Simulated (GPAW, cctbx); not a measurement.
# How far are the atoms of cristobalite SiO2 from free atoms?

Aim: compute the bonding part of the density of cristobalite SiO2, find which reflections carry it, and see how it biases an ordinary refinement.

The start was typed in with rough parameters and relaxed. All numbers below are calculated.

**1. Find the equilibrium geometry**

The density hangs on the geometry, so cell and atoms are relaxed first, with the symmetry held. The cutoff is set higher than for the density because stress converges slowly with plane waves.

Settings: GPAW 26.7.0, PBE, 900 eV, 4×4×3 k-points (along the axes of the calculation cell), Fermi–Dirac width 0.05 eV, BFGS to 0.03 eV/Å.

```text
cell
1.0
     5.050000000    0.000000000    0.000000000
     0.000000000    5.050000000    0.000000000
     0.000000000    0.000000000    7.050000000
Si O
4 8
Direct
0.300000000 0.300000000 0.000000000
0.700000000 0.700000000 0.500000000
0.200000000 0.800000000 0.250000000
0.800000000 0.200000000 0.750000000
0.240000000 0.105000000 0.180000000
0.760000000 0.895000000 0.680000000
0.395000000 0.740000000 0.430000000
0.605000000 0.260000000 0.930000000
0.260000000 0.605000000 0.070000000
0.740000000 0.395000000 0.570000000
0.105000000 0.240000000 0.820000000
0.895000000 0.760000000 0.320000000
```

```console
$ OMP_NUM_THREADS=1 mpirun -n 8 gpaw python run.py > gpaw.log
```

```text
BFGS:    0      -95.713103        0.154942
BFGS:    1      -95.715619        0.107517
BFGS:    2      -95.717412        0.091534
BFGS:    3      -95.719508        0.060553
BFGS:    4      -95.719803        0.032507
BFGS:    5      -95.719943        0.024075
cell  5.0562 5.0562 7.0575  90.00 90.00 90.00
volume 180.426 A^3, largest force 0.023 eV/A, largest stress 0.26 GPa
```

After 5 steps the volume has changed by +0.4 % and the energy by -0.007 eV; the largest stress left is 0.26 GPa. It took 3.7 min on 8 cores of Arm Neoverse N1 (shared host), peak memory 2.5 GiB.

Relaxed structure: P4_12_12 (no. 92), a = 5.0562 Å, b = 5.0562 Å, c = 7.0575 Å, α = 90.00°, β = 90.00°, γ = 90.00°.

```
atom  mult.       x       y       z
 Si1      4  0.2994  0.2994       0
  O1      8  0.2390  0.1060  0.1807
```

**2. The all-electron density**

X-rays see the whole electron density, so the PAW density is rebuilt with its core regions. Subtracting spherical free atoms from the same code cancels the cores and leaves the deformation density Δρ, the part due to bonding.

Settings: PBE, 550 eV, 4×4×3 k-points (along the axes of the calculation cell), Fermi–Dirac width 0.05 eV; primitive cell of 12 atoms.

```console
$ OMP_NUM_THREADS=1 mpirun -n 8 gpaw python run.py > gpaw.log
```

```text
|iter:   1|       0s | -104.697430 | +0.06 |       |
|iter:   2|       2s | -102.104342 | -1.54 | -0.69 |
|iter:   3|       4s |  -93.978290 | -0.60 | -0.74 |
...
|iter:   7|      12s |  -94.138775c| -5.01 | -3.11 |
|iter:   8|      14s |  -94.138786c| -6.13 | -3.45 |
|iter:   9|      16s |  -94.138787c| -7.41c| -4.20c|
```

```text
grid (56, 56, 80)  electrons 120.000  moved by bonding 3.854 e
deformation density beyond 0.5 A of the nuclei: max 0.392, min -0.203 e/A^3
atom        x       y       z   Voronoi charge  moment
Si1    0.2994  0.2994  0.0000      0.487       0.00
Si2    0.7006  0.7006  0.5000      0.487       0.00
Si3    0.2006  0.7994  0.2500      0.487       0.00
Si4    0.7994  0.2006  0.7500      0.487       0.00
O 5    0.2390  0.1060  0.1807     -0.243       0.00
O 6    0.7610  0.8940  0.6807     -0.244       0.00
O 7    0.3940  0.7390  0.4307     -0.243       0.00
O 8    0.6060  0.2610  0.9307     -0.243       0.00
O 9    0.2610  0.6060  0.0693     -0.243       0.00
O 10   0.7390  0.3940  0.5693     -0.243       0.00
O 11   0.1060  0.2390  0.8193     -0.243       0.00
O 12   0.8940  0.7610  0.3193     -0.244       0.00
mean inner potential of superposed free atoms 10.555 V
total magnetic moment 0.000 muB
```

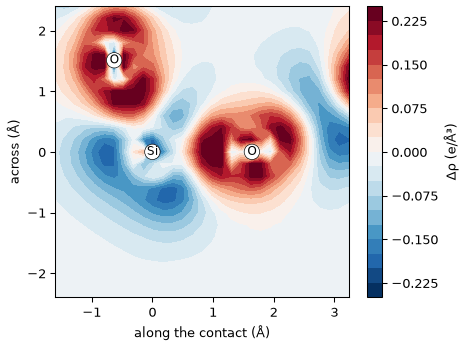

Deformation density in a plane through the shortest contact of the Si atom at the origin; red gains electrons, blue loses them.

O gains most (-0.24 e) and Si loses most (+0.49 e), as electronegativity suggests. Such charges fall far short of formal ones, since overlapping free atoms already put density on their neighbours. Along the shortest contact from the Si atom at the map's origin, Si–O at 1.64 Å, Δρ is +0.26 e/Å³ at the midpoint and highest, +0.38, 1.03 Å from Si (points within 0.5 Å of a nucleus left out): the build-up leans to one atom, as in a polar bond or on the flank of an anion. At the midpoints of other shortest contacts it is -0.10 (O–O, 2.65 Å) and +0.09 (Si–Si, 3.12 Å) e/Å³. Point values carry grid noise of about 0.01 e/Å³. The run needed 9 iterations, 27 s.

**3. From the density to structure factors**

The Fourier components of Δρ, added to those of the free atoms, give the static X-ray structure factors; the Mott–Bethe relation turns them into the Fourier components V of the potential that fast electrons feel.

```text
static structure factors of the conventional cell: F in electrons, V (Mott-Bethe) in volts
   h  k  l      d  |F| table  |F| free   |F| DFT   change   |V| free  |V| DFT  change %
   1  0  1  4.1102    51.122    51.095    51.569    0.474     4.212    4.008     -4.8
   1  1  0  3.5753     7.008     7.002     7.053    0.051     0.555    0.538     -3.0
   1  1  1  3.1894    20.584    20.566    20.841    0.275     1.577    1.506     -4.5
   1  0  2  2.8937    25.935    25.879    26.637    0.758     1.890    1.729     -8.5
   2  0  0  2.5281    48.662    48.611    49.564    0.953     3.415    3.260     -4.5
   1  1  2  2.5115    17.232    17.418    16.194   -1.224     1.271    1.467     15.4
   2  0  1  2.3800     3.246     3.100     4.510    1.410     0.221    0.018    -91.8
   2  1  0  2.2612     1.601     1.436     2.819    1.382     0.164    0.016    -90.3
   2  1  1  2.1534    12.785    12.844    12.434   -0.410     0.768    0.817      6.3
   1  0  3  2.1329     3.617     3.761     2.525   -1.235     0.106    0.249    134.1
   2  0  2  2.0551    18.443    18.340    19.701    1.361     1.255    1.109    -11.6
   1  1  3  1.9652    29.066    28.971    30.003    1.033     1.874    1.772     -5.4
   2  1  2  1.9039    21.668    21.598    22.404    0.807     1.391    1.316     -5.4
   2  2  0  1.7876    14.194    14.217    13.889   -0.328     0.632    0.658      4.2
```

The largest X-ray change is +1.41 e on 201, 45.5 % of |F|. For electrons V goes as (Z − F)/g², so a change of F counts against Z − F, which is small at low angle and wherever the atoms' terms cancel: |V| of 103 moves by +134.1 % (0.11 to 0.25 V) against -32.8 % in |F|. The last three rows still change by up to 1.03 e; the table stops while the angles are still low. The tabulated Hartree–Fock atoms differ from the free DFT atoms by up to 0.19 e, so the choice of reference atom matters too.

**4. Which functional?**

The same geometry is run with other functionals, to see whether the bonding signal is larger than the spread between approximations. Free atoms are LDA for LDA and PBE otherwise; meta-GGAs and hybrids keep PBE cores. Any other changed setting is in the row's label.

| run | ΔF 201 (e) | ΔF 210 (e) | ΔF 202 (e) | q(O) (e) | moved (e) | time |
| --- | --- | --- | --- | --- | --- | --- |
| PBE | +1.410 | +1.382 | +1.361 | -0.243 | 3.854 | 27 s |
| LDA | +1.356 | +1.330 | +1.317 | -0.237 | 3.705 | 27 s |
| RPBE | +1.444 | +1.420 | +1.385 | -0.249 | 3.946 | 29 s |
| r2SCAN | +1.523 | +1.500 | +1.443 | -0.273 | 4.136 | 2.8 min |
| PBE 300 eV | +1.158 | +1.060 | +1.064 | -0.227 | 4.527 | 16 s |
| PBE 750 eV | +1.413 | +1.387 | +1.366 | -0.244 | 3.831 | 36 s |
| PBE 2×2×2 | +1.411 | +1.384 | +1.361 | -0.244 | 3.857 | 15 s |
| PBE 150 eV (unsound) | -0.439 | -0.984 | -0.731 | -0.152 | 9.410 | 9.5 s |

At the base's settings ΔF(201) spans +1.356 to +1.523 e, a spread of 12 % of the PBE value; over the three listed reflections the spread is at most 12 %, so sign and size hold across the functionals. The run marked unsound (cutoff far too low) misses ΔF(201) by 1.849 e. Times are from shared hosts.

**5. What a spherical-atom refinement makes of it**

Routine crystallography fits spherical atoms. To see the bias, intensities are simulated from tabulated atoms plus the DFT change ΔF, so that bonding alone can misfit (5998 reflections of the full sphere, merged to the counts below, to 0.5 Å, 1 % proportional noise plus counting noise, assumed isotropic U as listed, Δρ smeared by the mean U) and refined with cctbx over different ranges.

| range | data | R1 | GooF | U Si1 (true 0.0123) | U O1 (true 0.0142) | largest shift (Å) | Δρ max, min (e/Å³) |
| --- | --- | --- | --- | --- | --- | --- | --- |
| all data | 758 | 0.0110 | 2.78 | 0.0125 | 0.0142 | 0.0008 | 0.24, -0.16 |
| low resolution, d > 0.84 | 160 | 0.0145 | 5.72 | 0.0128 | 0.0141 | 0.0007 | 0.22, -0.18 |
| high order, d < 0.75 | 531 | 0.0091 | 1.04 | 0.0123 | 0.0141 | 0.0006 | 0.05, -0.05 |
| occupancies free, d > 0.7 | 276 | 0.0099 | 2.81 | 0.0119 | 0.0163 | 0.0011 | 0.17, -0.12 |

With all data GooF is 2.78, so the misfit of spherical atoms stands above the noise; the top residual peak lies 0.61 Å from O and 1.05 Å from Si. No U is off by more than 3 s.u. at low resolution. With Si1 held at 1 and the scale free, the other occupancies refine to O1 1.058(0.003), on sites that are all full: they absorb part of the misfit, and only ratios to the fixed site mean anything.

**6. Answer**

Bonding moves 3.85 e in the primitive cell of cristobalite SiO2 and changes the structure factors of the conventional cell in the table above by at most 1.41 e (201, 45.5 %), and among reflections above 2 % of the strongest by up to 96.2 % (210). The shortest bond, Si–O, has Δρ = +0.26 e/Å³ at its midpoint, on a slope that rises towards one atom. At the base's settings ΔF(201) spans +1.356 to +1.523 e, a spread of 12 % of the PBE value; over the three listed reflections the spread is at most 12 %, so sign and size hold across the functionals. With all data GooF is 2.78, so the misfit of spherical atoms stands above the noise. Limits: static density, frozen cores, no spin–orbit coupling.

[Outputs are excerpts: Python notices, other lines and further rows are left out; steps that failed or that the build refused (PBEsol, TPSS) are not shown.]

[Logs are printed without paths, hosts, clocks, repeated set-up lines and the standing remarks that a program may print on its own settings, such as how far it seeks lower states.]
